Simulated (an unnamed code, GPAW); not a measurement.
# An Al chain with two Li atoms in line: relaxation, then transmission at several levels

Wanted: T(E) of an Al chain with two Li atoms in line at a relaxed geometry in two programs, beside the unrelaxed structure.

Main program and level: GPAW 26.7.0 and the unnamed code; unnamed-code plane waves; relaxation of the junction with the lead ends held, in the first sound run; inputs show where later runs differ.

## (1) Set-up

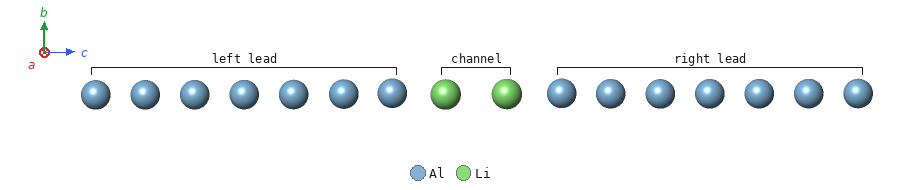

The starting structure, seen from the side, with the c axis across the page (aluminium light blue, lithium green).

The cell holds 16 atoms: 14 Al and 2 Li. Cell: a = 9.000 Å, b = 9.000 Å, c = 39.387 Å, α = 90.0°, β = 90.0°, γ = 90.0°. Regions: left lead, 7 atoms (7 Al); channel, 2 atoms (2 Li); right lead, 7 atoms (7 Al). Vacuum lies along a and b. The structure is stacked along c, and the current runs across the ab planes.

## (2) Relaxing the atoms

Transmission follows bond lengths closely, so the atoms between the held lead ends are relaxed first, from a slightly shaken start that lets symmetry break.

Contents of input.yaml:

```yaml
crystal:
  lattice:
    - [9.0, 0.0, 0.0]
    - [0.0, 9.0, 0.0]
    - [0.0, 0.0, 39.3866]
  atoms:
    - { symbol: Al, position: [0.5, 0.5, 0.0304672147] }
    - { symbol: Al, position: [0.5, 0.5, 0.0914016442] }
    - { symbol: Al, position: [0.5, 0.5, 0.1523360737] }
    - { symbol: Al, position: [0.5, 0.5, 0.2132705032] }
    - { symbol: Al, position: [0.5, 0.5, 0.2742049326] }
    - { symbol: Al, position: [0.4980175877, 0.5021026116, 0.3359310177] }
    - { symbol: Al, position: [0.5034364058, 0.506059487, 0.3957804004] }
    - { symbol: Li, position: [0.501813924, 0.4987792611, 0.4614654361] }
    - { symbol: Li, position: [0.4976538029, 0.5004538745, 0.5367522142] }
    - { symbol: Al, position: [0.4993617633, 0.5037341669, 0.6043607103] }
    - { symbol: Al, position: [0.5019078122, 0.5011504081, 0.6647271338] }
    - { symbol: Al, position: [0.5, 0.5, 0.7257950674] }
    - { symbol: Al, position: [0.5, 0.5, 0.7867294968] }
    - { symbol: Al, position: [0.5, 0.5, 0.8476639263] }
    - { symbol: Al, position: [0.5, 0.5, 0.9085983558] }
    - { symbol: Al, position: [0.5, 0.5, 0.9695327853] }
kpoints:
  mp_grid: { grid: [1, 1, 2] }
hamiltonian:
  xc: pbe
scf:
  occupations: { method: fermi_dirac, width: 0.1 }
relax:
  f_tol: 0.03
  max_steps: 80
  constraints: [{ sites: [0, 1, 2, 3, 4, 11, 12, 13, 14, 15] }]
```

Launch:

```console
> dft run input.yaml --threads 4 --pin off --max-ram 8192MiB --backend cpu --events-out ev --progress --plain --runs-dir out
```

Numbers of over 12 decimals in the logs are rounded to 6 here.

Log:

```text
Engine: dft, x86_64-unknown-linux-gnu
Pseudopotentials: kind: paw
Pseudopotential: Al, paw, valence charge 3, recommended cutoff 420 eV (normal), Al.paw
Pseudopotential: Li, paw, valence charge 3, recommended cutoff 420 eV (normal), Li.paw
Functional definition: PBE
  parameter kappa = 0.804
  parameter beta = 0.066725
  exchange = pbe_x(kappa = kappa, mu = beta*pi^2/3)
  correlation = pbe_c(beta = beta)
Crystal: 16 atoms, lattice volume = 3190.315 Å³
Basis set: ecut = 420 eV, 62271 PW (Γ), exchange–correlation on 128×128×540 points (8 copies of the dense FFT grid, shifted against one another)
Bands: 40, of which v1, the nominal top of the filled ones, is band 24 counted from 1 (23 counted from 0)
Symmetry: 1 space group operations
Space group: P1 (ITA 1), of the structure as read, at distance tolerance 1.5e-4 Å
k-points: 2
Non-local potential: Al, projectors of the file, l = 0: 2, l = 1: 2, l = 2: 1
Non-local potential: Li, projectors of the file, l = 0: 3, l = 1: 2, l = 2: 1
PAW form: soft (Blöchl's): semilocal exchange-correlation on the pseudo side does not see the compensation charge
PAW one-centre angular grid: Al, 110 points (default); XC on 64 Gauss nodes
PAW one-centre angular grid: Li, 110 points (default); XC on 64 Gauss nodes
Initial density: superposition of atomic densities (neutral atoms: chi_scale 0, normalization atom), corrected by the library's trained network
Initial wavefunctions: pseudopotential atomic-orbital guess
Functional: x = pbe(κ = 0.804, μ = 0.219515), c = pbe(β = 0.066725)
SCF iter   1: F=—  HF=-7906.234546 eV  |F-HF|=—  |Δ(HF+E_count)|=         —  Δρ=2.75e-3  dr2=1.07e1  ethr=1.77e-3  ⟨swp⟩=9.5  Hψ=471  notcnv=0
preconditioner: auto → LDOS  [metal: Δε(μ)=0.217 eV  Ē_g=3.909 eV  σ=0.100 eV  W_gap=0.40  n_scr=120 (ndim 8)  ℏωp=4.4 eV  f_vac=0.592  D(μ)=21.06/eV (n_scr^D=76)  β→1.0]
SCF iter   2: F=—  HF=-7906.069541 eV  |F-HF|=—  |Δ(HF+E_count)|=   1.65e-1  Δρ=2.28e-3  dr2=4.71e0  ethr=1.77e-3  ⟨swp⟩=3.0  Hψ=109  notcnv=0
SCF iter   3: F=—  HF=-7905.996663 eV  |F-HF|=—  |Δ(HF+E_count)|=   7.29e-2  Δρ=6.66e-4  dr2=1.37e-1  ethr=1.77e-3  ⟨swp⟩=1.0  Hψ=80  notcnv=0
SCF iter   4: F=—  HF=-7905.992763 eV  |F-HF|=—  |Δ(HF+E_count)|=   3.90e-3  Δρ=4.77e-4  dr2=1.27e-1  ethr=2.85e-4  ⟨swp⟩=1.0  Hψ=96  notcnv=0
SCF iter   5: F=—  HF=-7905.991059 eV  |F-HF|=—  |Δ(HF+E_count)|=   1.70e-3  Δρ=2.66e-4  dr2=4.08e-2  ethr=2.64e-4  ⟨swp⟩=1.0  Hψ=80  notcnv=0
SCF iter   6: F=—  HF=-7905.990521 eV  |F-HF|=—  |Δ(HF+E_count)|=   5.38e-4  Δρ=7.74e-5  dr2=2.30e-3  ethr=8.50e-5  ⟨swp⟩=1.0  Hψ=80  notcnv=0
SCF iter   7: F=—  HF=-7905.990567 eV  |F-HF|=—  |Δ(HF+E_count)|=   4.65e-5  Δρ=1.66e-5  dr2=3.87e-5  ethr=4.79e-6  ⟨swp⟩=1.5  Hψ=81  notcnv=0
SCF iter   8: F=-7905.990577 eV  HF=-7905.990583 eV  |F-HF|=6.07e-6  |Δ(HF+E_count)|=   1.57e-5  Δρ=5.58e-6  dr2=8.92e-6  ethr=4.69e-8  ⟨swp⟩=6.0  Hψ=269  notcnv=0
smearing: bands 23 to 24 share 1.889 electrons (they would hold 2.000 with every lower band full and every higher one empty; bands counted from 0; each is filled to between 0.4631 and 0.4807 of a full level; at each k-point the levels lie within 1.1e-3 eV, against a smearing width of 0.1000 eV). The entropy term TS of this state is 0.8732 eV
SCF 1 converged in 8 iterations: F = -7905.990577 eV  dr2 = 8.92e-6
  greatest PAW one-centre occupation: 1.000 electrons in one spin orbital (limit 2), on the Li atom at site 7 (counted from 0), in its partial waves of l = 0
relax step   1: F+E_penalty+E_count = -7905.99057695 eV  Δ(F+E_penalty+E_count) = +0.000e0 eV  max|allowed force component| = 1.138e0 eV/Å  Δτ_max = 0.0000 Å  (8 SCF iters, dr2 threshold 2.25e-5 eV, accepted)
Initial density: handed on by an earlier stage of this run
Initial wavefunctions: those handed on with the density
iter 1 solved again at ethr=1.76e-3 eV; its pass at ethr=3.10e-3 eV (dr2=8.44e-1 eV) is discarded
SCF iter   1: F=—  HF=-7906.118619 eV  |F-HF|=—  |Δ(HF+E_count)|=         —  Δρ=1.31e-3  dr2=7.93e-1  ethr=1.76e-3  ⟨swp⟩=1.0  Hψ=274  notcnv=0
preconditioner: auto → LDOS  [metal: Δε(μ)=0.008 eV  Ē_g=3.935 eV  σ=0.100 eV  W_gap=0.02  n_scr=120 (ndim 8)  ℏωp=4.4 eV  f_vac=0.586  D(μ)=26.93/eV (n_scr^D=102)  β→1.0]
SCF iter   2: F=—  HF=-7906.085968 eV  |F-HF|=—  |Δ(HF+E_count)|=   3.27e-2  Δρ=4.54e-4  dr2=1.22e-1  ethr=1.65e-3  ⟨swp⟩=1.0  Hψ=80  notcnv=0
SCF iter   3: F=—  HF=-7906.083993 eV  |F-HF|=—  |Δ(HF+E_count)|=   1.98e-3  Δρ=2.12e-4  dr2=1.18e-2  ethr=2.55e-4  ⟨swp⟩=1.0  Hψ=80  notcnv=0
SCF iter   4: F=—  HF=-7906.083869 eV  |F-HF|=—  |Δ(HF+E_count)|=   1.24e-4  Δρ=7.62e-5  dr2=1.57e-3  ethr=2.46e-5  ⟨swp⟩=1.0  Hψ=80  notcnv=0
SCF iter   5: F=—  HF=-7906.083848 eV  |F-HF|=—  |Δ(HF+E_count)|=   2.14e-5  Δρ=2.78e-5  dr2=1.26e-4  ethr=3.27e-6  ⟨swp⟩=1.0  Hψ=80  notcnv=0
SCF iter   6: F=-7906.083862 eV  HF=-7906.083867 eV  |F-HF|=5.25e-6  |Δ(HF+E_count)|=   1.97e-5  Δρ=1.56e-5  dr2=2.93e-5  ethr=1.69e-7  ⟨swp⟩=3.5  Hψ=278  notcnv=0
smearing: bands 23 to 24 share 1.866 electrons (they would hold 2.000 with every lower band full and every higher one empty; bands counted from 0; each is filled to between 0.4541 and 0.4760 of a full level; at each k-point the levels lie within 2.9e-3 eV, against a smearing width of 0.1000 eV). The entropy term TS of this state is 0.8745 eV
SCF 2 converged in 6 iterations: F = -7906.083862 eV  dr2 = 2.93e-5
  greatest PAW one-centre occupation: 1.000 electrons in one spin orbital (limit 2), on the Li atom at site 8 (counted from 0), in its partial waves of l = 0
relax step   2: F+E_penalty+E_count = -7906.08386208 eV  Δ(F+E_penalty+E_count) = -9.329e-2 eV  max|allowed force component| = 1.787e-1 eV/Å  Δτ_max = 0.0819 Å  (6 SCF iters, dr2 threshold 8.10e-5 eV, accepted)
iter 1 solved again at ethr=2.05e-4 eV; its pass at ethr=3.10e-3 eV (dr2=9.82e-2 eV) is discarded
SCF iter   1: F=—  HF=-7906.095140 eV  |F-HF|=—  |Δ(HF+E_count)|=         —  Δρ=6.02e-4  dr2=1.06e-1  ethr=2.05e-4  ⟨swp⟩=1.0  Hψ=243  notcnv=0
preconditioner: auto → LDOS  [metal: Δε(μ)=0.143 eV  Ē_g=3.975 eV  σ=0.100 eV  W_gap=0.31  n_scr=120 (ndim 8)  ℏωp=4.4 eV  f_vac=0.586  D(μ)=27.53/eV (n_scr^D=102)  β→1.0]
SCF iter   2: F=—  HF=-7906.090160 eV  |F-HF|=—  |Δ(HF+E_count)|=   4.98e-3  Δρ=2.34e-4  dr2=2.60e-2  ethr=2.05e-4  ⟨swp⟩=1.0  Hψ=80  notcnv=0
SCF iter   3: F=—  HF=-7906.089742 eV  |F-HF|=—  |Δ(HF+E_count)|=   4.18e-4  Δρ=9.57e-5  dr2=2.49e-3  ethr=5.41e-5  ⟨swp⟩=1.0  Hψ=80  notcnv=0
SCF iter   4: F=—  HF=-7906.089664 eV  |F-HF|=—  |Δ(HF+E_count)|=   7.77e-5  Δρ=2.12e-5  dr2=1.48e-4  ethr=5.18e-6  ⟨swp⟩=1.0  Hψ=80  notcnv=0
SCF iter   5: F=—  HF=-7906.089918 eV  |F-HF|=—  |Δ(HF+E_count)|=   2.54e-4  Δρ=8.61e-6  dr2=1.26e-5  ethr=3.09e-7  ⟨swp⟩=2.0  Hψ=92  notcnv=0
SCF iter   6: F=—  HF=-7906.089921 eV  |F-HF|=—  |Δ(HF+E_count)|=   2.63e-6  Δρ=4.35e-6  dr2=3.96e-6  ethr=4.16e-9  ⟨swp⟩=5.0  Hψ=273  notcnv=0
SCF iter   7: F=-7906.089920 eV  HF=-7906.089921 eV  |F-HF|=5.45e-7  |Δ(HF+E_count)|=   9.05e-8  Δρ=2.09e-6  dr2=9.46e-7  ethr=4.16e-9  ⟨swp⟩=4.0  Hψ=215  notcnv=0
SCF 3 converged in 7 iterations: F = -7906.089920 eV  dr2 = 9.46e-7
relax step   3: F+E_penalty+E_count = -7906.08992021 eV  Δ(F+E_penalty+E_count) = -6.058e-3 eV  max|allowed force component| = 2.709e-2 eV/Å  Δτ_max = 0.0593 Å  (7 SCF iters, dr2 threshold 2.00e-6 eV, accepted)
[... from here on, the SCF cycles and remarks between the steps are left out ...]
relax step   4: F+E_penalty+E_count = -7906.08992085 eV  Δ(F+E_penalty+E_count) = -6.445e-7 eV  max|allowed force component| = 2.706e-2 eV/Å  Δτ_max = 0.0000 Å  (4 SCF iters, accepted)
relax step   5: F+E_penalty+E_count = -7906.11640916 eV  Δ(F+E_penalty+E_count) = -2.649e-2 eV  max|allowed force component| = 2.075e-1 eV/Å  Δτ_max = 0.1993 Å  (10 SCF iters, accepted)
relax step   6: F+E_penalty+E_count = -7906.17879774 eV  Δ(F+E_penalty+E_count) = -6.239e-2 eV  max|allowed force component| = 2.702e-1 eV/Å  Δτ_max = 0.1979 Å  (6 SCF iters, dr2 threshold 4.29e-5 eV, accepted)
relax step   7: F+E_penalty+E_count = -7906.25447452 eV  Δ(F+E_penalty+E_count) = -7.568e-2 eV  max|allowed force component| = 3.171e-1 eV/Å  Δτ_max = 0.1962 Å  (5 SCF iters, dr2 threshold 7.30e-5 eV, accepted)
relax step   8: F+E_penalty+E_count = -7906.30450285 eV  Δ(F+E_penalty+E_count) = -5.003e-2 eV  max|allowed force component| = 1.399e-1 eV/Å  Δτ_max = 0.1954 Å  (6 SCF iters, dr2 threshold 1.00e-4 eV, accepted)
relax step   9: F+E_penalty+E_count = -7906.32484390 eV  Δ(F+E_penalty+E_count) = -2.034e-2 eV  max|allowed force component| = 3.192e-2 eV/Å  Δτ_max = 0.1919 Å  (7 SCF iters, dr2 threshold 3.81e-6 eV, accepted)
relax step  10: F+E_penalty+E_count = -7906.33421175 eV  Δ(F+E_penalty+E_count) = -9.368e-3 eV  max|allowed force component| = 9.846e-2 eV/Å  Δτ_max = 0.1953 Å  (9 SCF iters, accepted)
relax step  11: F+E_penalty+E_count = -7906.33958037 eV  Δ(F+E_penalty+E_count) = -5.369e-3 eV  max|allowed force component| = 8.622e-2 eV/Å  Δτ_max = 0.1949 Å  (8 SCF iters, accepted)
relax step  12: F+E_penalty+E_count = -7906.34497011 eV  Δ(F+E_penalty+E_count) = -5.390e-3 eV  max|allowed force component| = 6.393e-2 eV/Å  Δτ_max = 0.1427 Å  (7 SCF iters, dr2 threshold 5.70e-6 eV, accepted)
relax step  13: F+E_penalty+E_count = -7906.34740034 eV  Δ(F+E_penalty+E_count) = -2.430e-3 eV  max|allowed force component| = 2.121e-2 eV/Å  Δτ_max = 0.1090 Å  (7 SCF iters, dr2 threshold 2.25e-6 eV, accepted)
relax step  14: F+E_penalty+E_count = -7906.34740073 eV  Δ(F+E_penalty+E_count) = -3.913e-7 eV  max|allowed force component| = 2.132e-2 eV/Å  Δτ_max = 0.0000 Å  (3 SCF iters, accepted)
relax step  15: F+E_penalty+E_count = -7906.34805239 eV  Δ(F+E_penalty+E_count) = -6.517e-4 eV  max|allowed force component| = 1.217e-2 eV/Å  Δτ_max = 0.0906 Å  (8 SCF iters, accepted)
SCF iter   1: F=—  HF=-7906.350711 eV  |F-HF|=—  |Δ(HF+E_count)|=         —  Δρ=4.75e-4  dr2=5.43e-2  ethr=1.01e-3  ⟨swp⟩=2.5  Hψ=170  notcnv=0
preconditioner: auto → LDOS  [metal: Δε(μ)=0.117 eV  Ē_g=3.854 eV  σ=0.100 eV  W_gap=0.28  n_scr=120 (ndim 8)  ℏωp=4.4 eV  f_vac=0.576  D(μ)=21.47/eV (n_scr^D=84)  β→1.0]
SCF iter   2: F=—  HF=-7906.347831 eV  |F-HF|=—  |Δ(HF+E_count)|=   2.88e-3  Δρ=1.08e-4  dr2=1.37e-3  ethr=1.13e-4  ⟨swp⟩=1.0  Hψ=96  notcnv=0
SCF iter   3: F=—  HF=-7906.348177 eV  |F-HF|=—  |Δ(HF+E_count)|=   3.45e-4  Δρ=4.70e-5  dr2=3.24e-4  ethr=2.85e-6  ⟨swp⟩=3.0  Hψ=125  notcnv=0
SCF iter   4: F=—  HF=-7906.348211 eV  |F-HF|=—  |Δ(HF+E_count)|=   3.40e-5  Δρ=2.50e-5  dr2=1.31e-4  ethr=6.76e-7  ⟨swp⟩=2.5  Hψ=108  notcnv=0
SCF iter   5: F=—  HF=-7906.348218 eV  |F-HF|=—  |Δ(HF+E_count)|=   7.57e-6  Δρ=8.82e-6  dr2=1.60e-5  ethr=2.74e-7  ⟨swp⟩=1.0  Hψ=80  notcnv=0
SCF iter   6: F=—  HF=-7906.348300 eV  |F-HF|=—  |Δ(HF+E_count)|=   8.14e-5  Δρ=3.95e-6  dr2=4.80e-6  ethr=3.33e-8  ⟨swp⟩=3.0  Hψ=161  notcnv=0
SCF iter   7: F=-7906.348300 eV  HF=-7906.348300 eV  |F-HF|=3.34e-9  |Δ(HF+E_count)|=   3.22e-8  Δρ=8.57e-7  dr2=7.95e-8  ethr=2.08e-10  ⟨swp⟩=4.0  Hψ=310  notcnv=0
SCF 16 converged in 7 iterations: F = -7906.348300 eV  dr2 = 7.95e-8
relax step  16: F+E_penalty+E_count = -7906.34829968 eV  Δ(F+E_penalty+E_count) = -2.473e-4 eV  max|allowed force component| = 7.468e-3 eV/Å  Δτ_max = 0.0589 Å  (7 SCF iters, accepted)
SCF converged after 7 iterations
Free energy (F): -7906.348300 eV
Harris-Foulkes:  -7906.348300 eV  (|F-HF|=3.34e-9)
Internal energy: -7905.632189 eV  (E = F + TS)
E sigma→0 (E₀):  -7905.990244 eV
Entropy (-TS):   -0.716111 eV (-44.757 meV/atom)
Fermi energy:    -2.907084 eV
--- Per-component energies (eV) ---
  E_band       = -456.630069
  E_kinetic    = 304.820006
  E_local      = -1731.866351  (includes V_loc(G=0)·N_el)
  E_nonlocal   = 93.046810
  E_hartree    = 662.924205
  E_xc         = -532.164029
  E_vxc        = -370.641863  (∫ρ·V_xc dr)
  E_paw        = -6585.818005  (= ΣΔE_a)
  E_vpaw       = -77.838719  (= ΣTr[D̂ρ^β])
  E_aug_tail   = -0.000000  (compensation charges beyond the density's cutoff)
  E_ewald      = -116.574825
  E_smearing   = -0.716111  (= −TS)
  E_closure    = 0.000000  (closes the sum)
  Σ components = -7906.348300   (vs F -7906.348300, Δ=0.00e0)
--- Forces (eV/Å), atoms counted from 1 ---
  atom   1  Al     0.00317197    -0.00041686    -0.00094005
  atom   2  Al    -0.03292026     0.00504169    -0.02104996
  atom   3  Al     0.07065419    -0.01096010    -0.15772536
  atom   4  Al    -0.04570609     0.00719787    -0.26256119
  atom   5  Al    -0.01171720     0.00027355     0.85568595
  atom   6  Al     0.00384114     0.00127453    -0.00746824
  atom   7  Al    -0.00084722     0.00019679    -0.00430571
  atom   8  Li     0.00319275    -0.00098253    -0.00090293
  atom   9  Li    -0.00044185     0.00058813     0.00064241
  atom  10  Al    -0.00057934    -0.00002520    -0.00058137
  atom  11  Al    -0.00414572    -0.00118239     0.00429199
  atom  12  Al     0.00260211     0.00136347    -0.83182634
  atom  13  Al     0.05748032    -0.01014295     0.25644572
  atom  14  Al    -0.07441328     0.01293299     0.15056792
  atom  15  Al     0.03225910    -0.00565559     0.01989090
  atom  16  Al    -0.00244098     0.00049383    -0.00011696
  max |Σ_I F_I| component: 4.68e-5 eV/Å
--- Relaxed structure (16 steps of the walk, 16 accepted, 0 SCFs on fresh bases) ---
  F+E_penalty+E_count = -7906.34829968 eV   max|allowed force component| = 7.468e-3 eV/Å
  atoms:
    - { symbol: Al, position: [0.5, 0.5, 0.0304672147] }
    - { symbol: Al, position: [0.5, 0.5, 0.0914016442] }
    - { symbol: Al, position: [0.5, 0.5, 0.152336] }
    - { symbol: Al, position: [0.5, 0.5, 0.213271] }
    - { symbol: Al, position: [0.5, 0.5, 0.2742049326] }
    - { symbol: Al, position: [0.344231, 0.524841, 0.326194] }
    - { symbol: Al, position: [0.485168, 0.501944, 0.382341] }
    - { symbol: Li, position: [0.537560, 0.494346, 0.452205] }
    - { symbol: Li, position: [0.467197, 0.505958, 0.546244] }
    - { symbol: Al, position: [0.515160, 0.498079, 0.616199] }
    - { symbol: Al, position: [0.650293, 0.473522, 0.673045] }
    - { symbol: Al, position: [0.5, 0.5, 0.7257950674] }
    - { symbol: Al, position: [0.5, 0.5, 0.786729] }
    - { symbol: Al, position: [0.5, 0.5, 0.8476639263] }
    - { symbol: Al, position: [0.5, 0.5, 0.9085983558] }
    - { symbol: Al, position: [0.5, 0.5, 0.969533] }
```

It took 1.9 min on 4 threads of AMD EPYC 7R43, shared host; peak memory 2.4 GiB; 7 min of CPU time.

Relaxation path:

```tsv
step	energy less that of the first step (eV)	largest force component (eV/Å)
1	0.0000	1.1381
2	-0.0933	0.1787
3	-0.0993	0.0271
4	-0.0993	0.0271
5	-0.1258	0.2075
6	-0.1882	0.2702
7	-0.2639	0.3171
8	-0.3139	0.1399
9	-0.3343	0.0319
10	-0.3436	0.0985
11	-0.3490	0.0862
12	-0.3544	0.0639
13	-0.3568	0.0212
14	-0.3568	0.0213
15	-0.3575	0.0122
16	-0.3577	0.0075
```

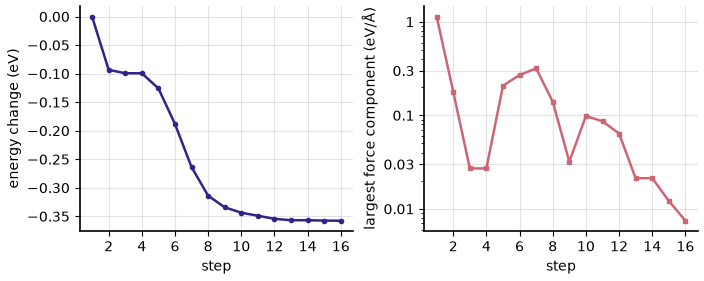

Energy and largest force along the relaxation.

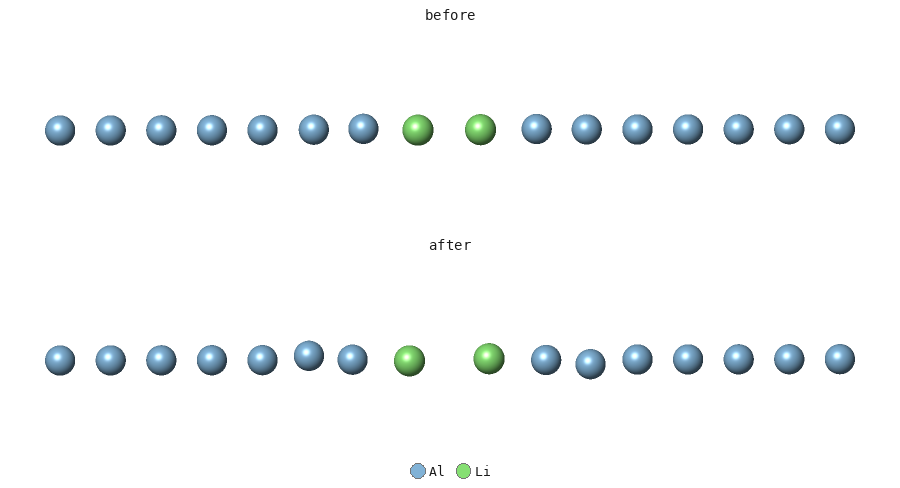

Before and after, at one scale.

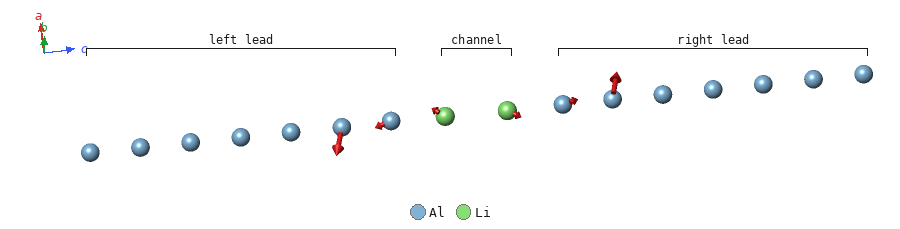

Displacements in the relaxation, scaled; the longest in the cell stands for 1.45 Å.

The atoms that moved most (Å):

```tsv
atom	dx	dy	dz	length
Al6	-1.384	0.205	-0.384	1.451
Al11	1.335	-0.249	0.328	1.397
Al7	-0.164	-0.037	-0.529	0.555
Al10	0.142	-0.051	0.466	0.490
Li8	0.322	-0.040	-0.365	0.488
Li9	-0.274	0.050	0.374	0.466
```

The relaxed structure:

```cif
data_structure
_symmetry_space_group_name_H-M 'P 1'
_symmetry_Int_Tables_number 1
_cell_length_a 9.0000
_cell_length_b 9.0000
_cell_length_c 39.3866
_cell_angle_alpha 90.000
_cell_angle_beta 90.000
_cell_angle_gamma 90.000
_cell_volume 3190.31
loop_
_atom_site_label
_atom_site_type_symbol
_atom_site_fract_x
_atom_site_fract_y
_atom_site_fract_z
_atom_site_occupancy
Al1 Al 0.50000 0.50000 0.03047 1
Al2 Al 0.50000 0.50000 0.09140 1
Al3 Al 0.50000 0.50000 0.15234 1
Al4 Al 0.50000 0.50000 0.21327 1
Al5 Al 0.50000 0.50000 0.27420 1
Al6 Al 0.34423 0.52484 0.32619 1
Al7 Al 0.48517 0.50194 0.38234 1
Li8 Li 0.53756 0.49435 0.45220 1
Li9 Li 0.46720 0.50596 0.54624 1
Al10 Al 0.51516 0.49808 0.61620 1
Al11 Al 0.65029 0.47352 0.67305 1
Al12 Al 0.50000 0.50000 0.72580 1
Al13 Al 0.50000 0.50000 0.78673 1
Al14 Al 0.50000 0.50000 0.84766 1
Al15 Al 0.50000 0.50000 0.90860 1
Al16 Al 0.50000 0.50000 0.96953 1
```

This step gave:

```
free energy         : -7906.3483 eV
smearing term TS    : 0.7161 eV
symmetry operations : 1
```

The relaxation lowered the energy of the cell by 0.358 eV.

[end of part 1 of 4]

[Logs are printed without paths, hosts, clocks, repeated set-up lines and the standing remarks that a program may print on its own settings, such as how far it seeks lower states.]

[Hosts, paths, dates, database ids (printed as entryN), source tags and the programs' standing remarks are cut or masked in the printed files.]
